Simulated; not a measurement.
# Minibands of GaN/AlN superlattices, part 4 of 7

Aim: gap, minibands and decay constants of GaN/AlN superlattices of several periods. The crystals are GaN zinc blende(001) and AlN zinc blende(001), on a common net of side 3.217 Å (+0.0 % and +3.4 % against typed lattice constants near PBE's). Layer spacings come from each crystal relaxed along the normal on that net, and the joins take bond lengths estimated from both crystals. The stacks are then relaxed. The first steps treat the bulk crystals alone.

PBE DFT, plane waves, PAW files (the session's first sound run).

So far, gap on path (eV): step 3 (the bulk crystal and its band edges, strain 0, crystal GaN zinc blende(001)) 1.54; step 5 (the bulk crystal and its band edges, strain 0.0341, crystal AlN zinc blende(001)) 2.96; step 7 (band edges of the superlattice, atomic layers of each crystal 2×2, k-mesh 8×8×6) 2.57.

**10. Band edges of the superlattice, atomic layers of each crystal 4×4, k-mesh 8×8×4**

Another period, with its own band edges.

input.yaml

```yaml
crystal:
  lattice:
    - [3.2173358544, 0.0, 0.0]
    - [0.0, 3.2173358544, 0.0]
    - [0.0, 0.0, 8.7820389469]
  atoms:
    - { symbol: "N", position: [0.5, 0.0, -0.00332582] }
    - { symbol: Ga, position: [0.5, 0.5, 0.1274300291] }
    - { symbol: "N", position: [0.0, 0.5, 0.2571691877] }
    - { symbol: Ga, position: [0.0, 0.0, 0.3869027378] }
    - { symbol: "N", position: [0.5, 0.0, 0.5176498031] }
    - { symbol: Al, position: [0.5, 0.5, 0.6367675433] }
    - { symbol: "N", position: [0.0, 0.5, 0.7571536022] }
    - { symbol: Al, position: [0.0, 0.0, 0.8775434964] }
kpoints:
  mp_grid: { grid: [8, 8, 4] }
  band_path: { path: [VBM, CBM], npoints: 24 }
scf:
  occupations: { method: fixed }
  max_iter: 120
hamiltonian:
  xc: pbe
output:
  eigenvalues: true
  write_potential: true
  write_density: true
  volumetric_format: npy
```

Run with:

```bash
$ dft run input.yaml --threads 8 --pin off --max-ram 20480MiB --backend cpu --events-out ev --progress --plain --runs-dir out
```

Numbers of over 12 decimals in the logs are rounded to 6 here.

Output:

```text
Warning: the atoms were moved onto the symmetric positions of the space group found under crystal.symmetry.tolerance 1.0e-5 (fractional; no operation is sought that the atoms, as they stand in a round, miss by more than twice it, and no atom is moved by as much as it), and the run uses the moved positions. Before a round's move an operation carried an atom to 1.38e-4 Å from where it should land, the largest such dist [...]
[...]
Crystal: 8 atoms, lattice volume = 90.905 Å³
Basis set: ecut = 420 eV, 1781 PW (Γ)
Bands: 34, of which v1, the nominal top of the filled ones, is band 26 counted from 1 (25 counted from 0)
Symmetry: 8 space group operations
[...]
k-points: 45 of 256 (time reversal used)
[...]
SCF iter   1: F=—  HF=-10184.175854 eV  |F-HF|=—  |Δ(HF+E_count)|=         —  Δρ=1.32e-3  dr2=5.31e-3  ethr=1.77e-3  ⟨swp⟩=4.7  Hψ=5488  notcnv=0  defer=259
[...]
SCF iter   6: F=-10184.175408 eV  HF=-10184.175408 eV  |F-HF|=8.27e-8  |Δ(HF+E_count)|=   6.64e-8  Δρ=1.28e-5  dr2=8.60e-8  ethr=1.92e-10  ⟨swp⟩=9.3  Hψ=6651  notcnv=0
SCF 1 converged in 6 iterations: F = -10184.175408 eV  dr2 = 8.60e-8
[...]
SCF converged after 6 iterations
Free energy (F): -10184.175408 eV
[...]
Internal energy: -10184.175408 eV  (E = F + TS)
E sigma→0 (E₀):  -10184.175408 eV
Fermi energy:    7.950361 eV
[...]
--- Band table (eV; the first three rows and the last of 45) ---
  k-point 0: bands = [... 22 lower, 6.6009, 7.9105, 7.9105, 7.9504, 10.4042, 11.2045, 13.1063, 13.1633, ... 4 higher]
  k-point 1: bands = [... 22 lower, 6.9719, 7.5157, 7.8243, 7.8243, 10.8675, 11.3961, 12.7242, 12.8201, ... 4 higher]
  k-point 2: bands = [... 22 lower, 7.2146, 7.2146, 7.6947, 7.6947, 11.4833, 11.7884, 12.1857, 12.2723, ... 4 higher]
  k-point 44: bands = [... 22 lower, 5.3034, 5.3899, 5.3899, 5.4986, 12.2746, 12.5143, 12.6246, 12.8666, ... 4 higher]
```

Run time: 5 s. Hardware: 8 threads of Arm Neoverse V2, shared host; peak memory 0.47 GiB.

This step gave:

```
gap on the k-mesh : 2.454 eV
gap on path       : 2.454 eV, by band count; negative where bands overlap
```

Levels at VBM (eV): -5.29, -3.20, -3.05, -2.44, -2.44, -1.44, -1.44, -1.35, -1.35, -0.04, -0.04, 0.00, 2.45, 3.25, 5.16, 5.21, 6.77.

The searched edges give 2.45 eV, as on the mesh.

Between step 7 and this run (8 atoms and atomic layers of each crystal 4×4) the value for the gap on path moves from 2.57 eV to 2.45 eV.

**11. Minibands and complex bands along the stacking, atomic layers of each crystal 4×4, k-mesh 8×8×4**

This step: PBE DFT, plane waves, PAW files; complex bands by layer matching along the plane's normal.

The whole cell is now the period, so open channels are minibands and Im kz is the decay through the stack.

Edit input.yaml of step 10 so:

```diff
@@ -16,3 +16,2 @@
   mp_grid: { grid: [8, 8, 4] }
-  band_path: { path: [VBM, CBM], npoints: 24 }
 scf:
@@ -24,4 +23,6 @@
   eigenvalues: true
-  write_potential: true
-  write_density: true
-  volumetric_format: npy
+  transmission:
+    leads: [[0, 0]]
+    kpoints: [[0.0, 0.0], [0.5, 0.0]]
+    e_range: [-1.5, 3.95]
+    de: 0.08
```

Output:

```text
[...]
Crystal: 8 atoms, lattice volume = 90.905 Å³
Basis set: ecut = 420 eV, 1781 PW (Γ)
Bands: 34, of which v1, the nominal top of the filled ones, is band 26 counted from 1 (25 counted from 0)
Symmetry: 8 space group operations
[...]
k-points: 45 of 256 (time reversal used)
[...]
SCF iter   1: F=—  HF=-10184.175854 eV  |F-HF|=—  |Δ(HF+E_count)|=         —  Δρ=1.32e-3  dr2=5.31e-3  ethr=1.77e-3  ⟨swp⟩=4.7  Hψ=5488  notcnv=0  defer=259
[...]
SCF iter   6: F=-10184.175408 eV  HF=-10184.175408 eV  |F-HF|=8.27e-8  |Δ(HF+E_count)|=   6.64e-8  Δρ=1.28e-5  dr2=8.60e-8  ethr=1.92e-10  ⟨swp⟩=9.3  Hψ=6651  notcnv=0
SCF 1 converged in 6 iterations: F = -10184.175408 eV  dr2 = 8.60e-8
[...]
transmission: 11 of 22 steps passed
transmission: 22 of 22 steps passed
SCF converged after 6 iterations
Free energy (F): -10184.175408 eV
[...]
Internal energy: -10184.175408 eV  (E = F + TS)
E sigma→0 (E₀):  -10184.175408 eV
Fermi energy:    7.950361 eV
[...]
--- Band table (eV; the first three rows and the last of 45) ---
  k-point 0: bands = [... 22 lower, 6.6009, 7.9105, 7.9105, 7.9504, 10.4042, 11.2045, 13.1063, 13.1633, ... 4 higher]
  k-point 1: bands = [... 22 lower, 6.9719, 7.5157, 7.8243, 7.8243, 10.8675, 11.3961, 12.7242, 12.8201, ... 4 higher]
  k-point 2: bands = [... 22 lower, 7.2146, 7.2146, 7.6947, 7.6947, 11.4833, 11.7884, 12.1857, 12.2723, ... 4 higher]
  k-point 44: bands = [... 22 lower, 5.3034, 5.3899, 5.3899, 5.4986, 12.2746, 12.5143, 12.6246, 12.8666, ... 4 higher]
--- Transmission ---
  basis      : 89 plane waves across, 11 finite elements along
  points     : 2, as listed
[...]
crystal 0  : N4Al2Ga2, at the sites [0, 0], period 8.7820 Å: whole cells are its period
[...]
channels       : 0.000000e0 a spin
[...]
slowest decay  : 0.1857 /Å at (0.0000, 0.0000)
```

Wall time 2.6 s (8 threads); peak memory 0.58 GiB; 18 s of CPU time.

This step gave:

| Item | Value |
| --- | --- |
| decay constant at the filling level, zone centre | 0.1857 Å⁻¹ |
| decay constant at the filling level, slowest listed point | 0.1857 Å⁻¹ |

Lower lead, k parallel (0, 0); values up to 1.5 1/Å, a degenerate pair printed once or twice; energies at which all values exceed this have no row. Table of Im kz of the slowest decaying states by energy, zero at the highest filled level on the SCF mesh:

```csv
energy (eV),decay 1 (Å⁻¹),decay 2 (Å⁻¹),decay 3 (Å⁻¹),decay 4 (Å⁻¹)
-1.500,0.0638,0.793,-,-
-1.020,0.754,-,-,-
-0.460,0.115,0.706,-,-
0.020,0.0356,0.142,0.662,-
0.500,0.152,0.387,0.615,1.45
0.980,0.183,0.501,0.564,1.38
1.460,0.182,0.506,0.578,1.32
2.020,0.141,0.425,0.643,1.25
2.500,0.338,0.685,1.18,-
2.980,0.208,0.717,1.12,-
3.460,0.742,1.05,-,-
```

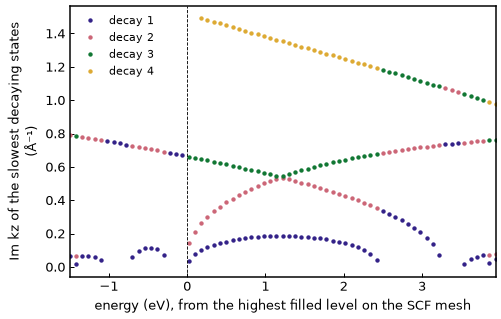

Im kz of the slowest decaying states, plotted against energy.

Lower lead, k parallel (0, 0). The Re kz of states that move upwards by energy, zero at the highest filled level on the SCF mesh:

```csv
energy (eV),channel 1 (Å⁻¹),channel 2 (Å⁻¹),channel 3 (Å⁻¹)
-1.5000,-0.0407,-0.0407,-
-1.2600,0.0539,0.0539,-
-1.0200,-0.347,0.160,0.160
-0.7800,-0.262,0.291,0.291
-0.4600,-0.185,-,-
-0.2200,-0.279,-0.279,-0.120
0.0200,-,-,-
0.2600,-,-,-
0.5000,-,-,-
0.7400,-,-,-
0.9800,-,-,-
1.2200,-,-,-
1.4600,-,-,-
1.7800,-,-,-
2.0200,-,-,-
2.2600,-,-,-
2.5000,0.0516,-,-
2.7400,0.135,-,-
2.9800,0.193,-,-
3.2200,0.248,-,-
3.4600,0.186,0.311,-
3.7800,0.314,-,-
```

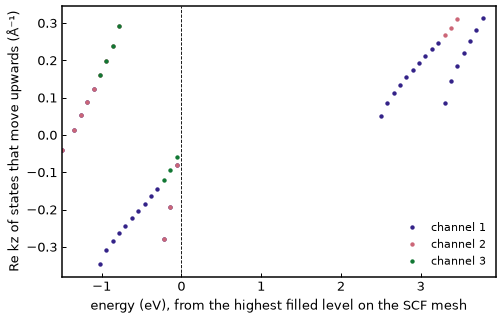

Re kz of states that move upwards against energy.

Lower lead, k parallel (0.5, 0); values up to 1.5 1/Å, a degenerate pair printed once or twice; energies at which all values exceed this have no row. Table of Im kz of the slowest decaying states by energy, zero at the highest filled level on the SCF mesh:

```csv
energy (eV),decay 1 (Å⁻¹),decay 2 (Å⁻¹),decay 3 (Å⁻¹),decay 4 (Å⁻¹)
-1.500,0.0177,0.0519,0.837,0.837
-1.020,0.542,0.621,1.40,1.41
-0.460,0.147,0.148,0.714,0.732
0.020,0.270,0.272,0.868,0.870
0.500,0.339,0.342,0.931,0.932
0.980,0.385,0.389,0.963,0.965
1.460,0.416,0.421,0.979,0.981
2.020,0.437,0.442,0.985,0.987
2.500,0.442,0.449,0.977,0.978
2.980,0.436,0.444,0.918,0.920
3.460,0.418,0.427,0.858,0.862
```

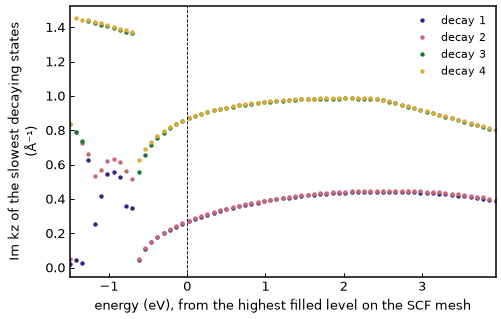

Im kz of the slowest decaying states, plotted against energy.

At the listed wavevectors the last open channel is at -0.06 eV and the next at +2.50 eV on the grid. At +1.22 eV, the grid energy nearest the filling level (the middle of the gap on the SCF mesh), the slowest state at the listed wavevectors decays with κ = 0.186 Å⁻¹, its amplitude falling by e over 5.4 Å.

**12. Relaxing the interfaces, stack GaN 6 / AlN 6, atomic layers of each crystal 6×6**

This step: PBE DFT, plane waves, PAW files.

System of this step: GaN (6) / AlN (6). The cell holds 12 atoms: 6 N, 3 Ga and 3 Al. Its edges and angles: a = 3.217 Å, b = 3.217 Å, c = 13.173 Å, α = 90.0°, β = 90.0°, γ = 90.0°. Regions: 0: GaN, 6 atoms (3 N and 3 Ga); 1: AlN, 6 atoms (3 N and 3 Al). The structure's axis is c.

The stack is relaxed at a fixed cell, since the spacings at the joins were only estimated. The total length stays as laid.

input.yaml

```yaml
crystal:
  lattice:
    - [3.2173358544, 0.0, 0.0]
    - [0.0, 3.2173358544, 0.0]
    - [0.0, 0.0, 13.1726081129]
  atoms:
    - { symbol: "N", position: [0.5, 0.0, 0.0] }
    - { symbol: Ga, position: [0.5, 0.5, 0.0862946776] }
    - { symbol: "N", position: [0.0, 0.5, 0.1725893551] }
    - { symbol: Ga, position: [0.0, 0.0, 0.2588840327] }
    - { symbol: "N", position: [0.5, 0.0, 0.3451787102] }
    - { symbol: Ga, position: [0.5, 0.5, 0.4314733878] }
    - { symbol: "N", position: [0.0, 0.5, 0.5155084787] }
    - { symbol: Al, position: [0.0, 0.0, 0.5958690727] }
    - { symbol: "N", position: [0.5, 0.0, 0.6762296668] }
    - { symbol: Al, position: [0.5, 0.5, 0.7565902609] }
    - { symbol: "N", position: [0.0, 0.5, 0.8369508549] }
    - { symbol: Al, position: [0.0, 0.0, 0.917311449] }
kpoints:
  mp_grid: { grid: [8, 8, 2] }
scf:
  occupations: { method: fixed }
  max_iter: 120
hamiltonian:
  xc: pbe
output:
  eigenvalues: false
  forces: true
relax:
  f_tol: 0.02
  max_steps: 40
```

Output:

```text
[...]
Crystal: 12 atoms, lattice volume = 136.353 Å³
Basis set: ecut = 420 eV, 2685 PW (Γ), exchange–correlation on 48×48×180 points (8 copies of the dense FFT grid, shifted against one another)
Bands: 51, of which v1, the nominal top of the filled ones, is band 39 counted from 1 (38 counted from 0)
Symmetry: 4 space group operations
[...]
k-points: 50 of 128
[...]
- { symbol: Ga, position: [0.0, 0.0, 0.257767] }
    - { symbol: N, position: [0.500000, 0.0, 0.344046] }
    - { symbol: Ga, position: [0.500000, 0.500000, 0.430541] }
    - { symbol: N, position: [0.0, 0.500000, 0.517714] }
    - { symbol: Al, position: [0.0, 0.0, 0.597093] }
    - { symbol: N, position: [0.500000, 0.0, 0.677317] }
    - { symbol: Al, position: [0.500000, 0.500000, 0.757724] }
    - { symbol: N, position: [0.0, 0.500000, 0.838120] }
    - { symbol: Al, position: [0.0, 0.0, 0.918340] }
[...]
[key lines of the parts left out:]
SCF converged after 3 iterations
Free energy (F): -15276.257872 eV
Fermi energy:    7.974291 eV
```

It took 7.8 s on 8 threads; peak memory 0.68 GiB.

Relaxation path:

```csv
step,energy less that of the first step (eV),largest force component (eV/Å)
1,0.0000,0.6019
2,-0.0187,0.2735
3,-0.0228,0.0056
4,-0.0228,0.0052
```

The run keeps the 4 symmetry operations that it works with, so distortions that break them were not tested.

The atoms that moved most (Å):

```csv
atom,dx,dy,dz,length
N1,0.000,0.000,-0.030,0.030
N7,0.000,0.000,0.029,0.029
Ga2,0.000,0.000,-0.017,0.017
Al8,0.000,0.000,0.016,0.016
N11,0.000,0.000,0.015,0.015
Al10,0.000,0.000,0.015,0.015
N5,0.000,0.000,-0.015,0.015
Ga4,0.000,0.000,-0.015,0.015
```

The relaxed structure:

```cif
data_structure
_symmetry_space_group_name_H-M 'P 1'
_symmetry_Int_Tables_number 1
_cell_length_a 3.2173
_cell_length_b 3.2173
_cell_length_c 13.1726
_cell_angle_alpha 90.000
_cell_angle_beta 90.000
_cell_angle_gamma 90.000
_cell_volume 136.35
loop_
_atom_site_label
_atom_site_type_symbol
_atom_site_fract_x
_atom_site_fract_y
_atom_site_fract_z
_atom_site_occupancy
N1 N 0.50000 0.00000 0.99776 1
Ga2 Ga 0.50000 0.50000 0.08498 1
N3 N 0.00000 0.50000 0.17148 1
Ga4 Ga 0.00000 0.00000 0.25777 1
N5 N 0.50000 0.00000 0.34405 1
Ga6 Ga 0.50000 0.50000 0.43054 1
N7 N 0.00000 0.50000 0.51771 1
Al8 Al 0.00000 0.00000 0.59709 1
N9 N 0.50000 0.00000 0.67732 1
Al10 Al 0.50000 0.50000 0.75772 1
N11 N 0.00000 0.50000 0.83812 1
Al12 Al 0.00000 0.00000 0.91834 1
```

The largest force component on a free atom ends at 0.0052 eV/Å.

**13. Band edges of the superlattice, atomic layers of each crystal 6×6, k-mesh 8×8×2**

Another period, with its own band edges.

input.yaml

```yaml
crystal:
  lattice:
    - [3.2173358544, 0.0, 0.0]
    - [0.0, 3.2173358544, 0.0]
    - [0.0, 0.0, 13.1726081129]
  atoms:
    - { symbol: "N", position: [0.5, 0.0, -0.002240468] }
    - { symbol: Ga, position: [0.5, 0.5, 0.0849751948] }
    - { symbol: "N", position: [0.0, 0.5, 0.1714835022] }
    - { symbol: Ga, position: [0.0, 0.0, 0.2577666845] }
    - { symbol: "N", position: [0.5, 0.0, 0.3440462668] }
    - { symbol: Ga, position: [0.5, 0.5, 0.4305411187] }
    - { symbol: "N", position: [0.0, 0.5, 0.5177141719] }
    - { symbol: Al, position: [0.0, 0.0, 0.5970927651] }
    - { symbol: "N", position: [0.5, 0.0, 0.6773174912] }
    - { symbol: Al, position: [0.5, 0.5, 0.7577238623] }
    - { symbol: "N", position: [0.0, 0.5, 0.8381198047] }
    - { symbol: Al, position: [0.0, 0.0, 0.9183395521] }
kpoints:
  mp_grid: { grid: [8, 8, 2] }
  band_path: { path: [VBM, CBM], npoints: 24 }
scf:
  occupations: { method: fixed }
  max_iter: 120
hamiltonian:
  xc: pbe
output:
  eigenvalues: true
  write_potential: true
  write_density: true
  volumetric_format: npy
```

Output:

```text
[...]
Crystal: 12 atoms, lattice volume = 136.353 Å³
Basis set: ecut = 420 eV, 2685 PW (Γ)
Bands: 51, of which v1, the nominal top of the filled ones, is band 39 counted from 1 (38 counted from 0)
Symmetry: 4 space group operations
[...]
k-points: 50 of 128
[...]
--- Band table (eV; the first three rows and the last of 50) ---
  k-point 0: bands = [... 35 lower, 7.2141, 7.9716, 7.9741, 7.9743, 10.3614, 11.1584, 12.2775, 12.3073, ... 8 higher]
  k-point 1: bands = [... 35 lower, 7.4631, 7.4808, 7.9235, 7.9238, 10.8153, 11.3764, 11.5728, 11.7454, ... 8 higher]
  k-point 2: bands = [... 35 lower, 7.3712, 7.5072, 7.7910, 7.9421, 11.0951, 11.6900, 12.5709, 12.7363, ... 8 higher]
  k-point 49: bands = [... 35 lower, 5.6386, 5.6785, 5.6790, 5.6936, 11.7429, 11.7449, 12.0566, 12.0576, ... 8 higher]
[key lines of the parts left out:]
SCF converged after 7 iterations
Free energy (F): -15276.257839 eV
Fermi energy:    7.974317 eV
```

Wall time 27 s (8 threads); peak memory 0.78 GiB.

The searched edges give 2.39 eV, as on the mesh.

For the gap on path, step 7 gave 2.57 eV; this run, with 12 atoms and atomic layers of each crystal 6×6, gives 2.39 eV.

**14. Minibands and complex bands along the stacking, atomic layers of each crystal 6×6, k-mesh 8×8×2**

This step: PBE DFT, plane waves, PAW files; complex bands by layer matching along the plane's normal.

The whole cell is now the period, so open channels are minibands and Im kz is the decay through the stack.

Edit input.yaml of step 13 so:

```diff
@@ -20,3 +20,2 @@
   mp_grid: { grid: [8, 8, 2] }
-  band_path: { path: [VBM, CBM], npoints: 24 }
 scf:
@@ -28,4 +27,6 @@
   eigenvalues: true
-  write_potential: true
-  write_density: true
-  volumetric_format: npy
+  transmission:
+    leads: [[0, 0]]
+    kpoints: [[0.0, 0.0], [0.5, 0.0]]
+    e_range: [-1.5, 3.89]
+    de: 0.08
```

Output:

```text
[...]
Crystal: 12 atoms, lattice volume = 136.353 Å³
Basis set: ecut = 420 eV, 2685 PW (Γ)
Bands: 51, of which v1, the nominal top of the filled ones, is band 39 counted from 1 (38 counted from 0)
Symmetry: 4 space group operations
[...]
k-points: 50 of 128
[...]
k-point 49: bands = [... 35 lower, 5.6386, 5.6785, 5.6790, 5.6936, 11.7429, 11.7449, 12.0566, 12.0576, ... 8 higher]
--- Transmission ---
  basis      : 89 plane waves across, 17 finite elements along
  points     : 2, as listed
[...]
crystal 0  : Al3N6Ga3, at the sites [0, 0], period 13.1726 Å: whole cells are its period
[...]
channels       : 0.000000e0 a spin
[...]
slowest decay  : 0.1872 /Å at (0.0000, 0.0000)
[key lines of the parts left out:]
SCF converged after 7 iterations
Free energy (F): -15276.257839 eV
Fermi energy:    7.974317 eV
```

It took 5.6 s on 8 threads; peak memory 0.73 GiB; 41 s of CPU time.

Lower lead, k parallel (0, 0); values up to 1.368 1/Å, a degenerate pair printed once or twice; energies at which all values exceed this have no row. Table of Im kz of the slowest decaying states by energy, zero at the highest filled level on the SCF mesh:

```csv
energy (eV),decay 1 (Å⁻¹),decay 2 (Å⁻¹),decay 3 (Å⁻¹),decay 4 (Å⁻¹)
-1.500,0.798,-,-,-
-1.020,0.0253,0.756,-,-
-0.460,0.0808,0.0808,0.705,-
0.020,0.0387,0.102,0.102,0.660
0.500,0.155,0.390,0.612,-
0.980,0.185,0.504,0.504,0.558
1.460,0.183,0.499,0.580,0.580
2.020,0.137,0.416,0.644,0.644
2.500,0.325,0.685,0.685,1.18
2.980,0.0614,0.184,0.717,0.717
3.460,0.0407,0.0702,0.741,0.742
```

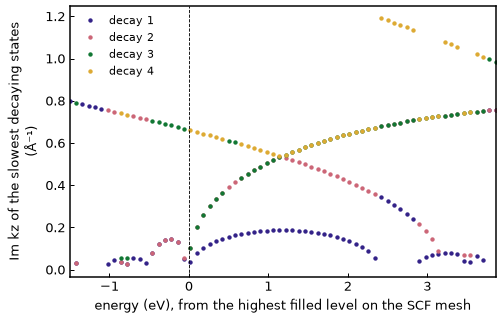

Im kz of the slowest decaying states, plotted against energy.

At the listed wavevectors the last open channel is at -0.06 eV and the next at +2.42 eV on the grid. At +1.22 eV, the grid energy nearest the filling level (the middle of the gap on the SCF mesh), the slowest state at the listed wavevectors decays with κ = 0.187 Å⁻¹, its amplitude falling by e over 5.3 Å.

[end of part 4 of 7]

[Logs are printed without paths, hosts, clocks, repeated set-up lines and the standing remarks that a program may print on its own settings, such as how far it seeks lower states.]

[Hosts, paths, dates, database ids (printed as entryN), source tags and the programs' standing remarks are cut or masked in the printed files.]
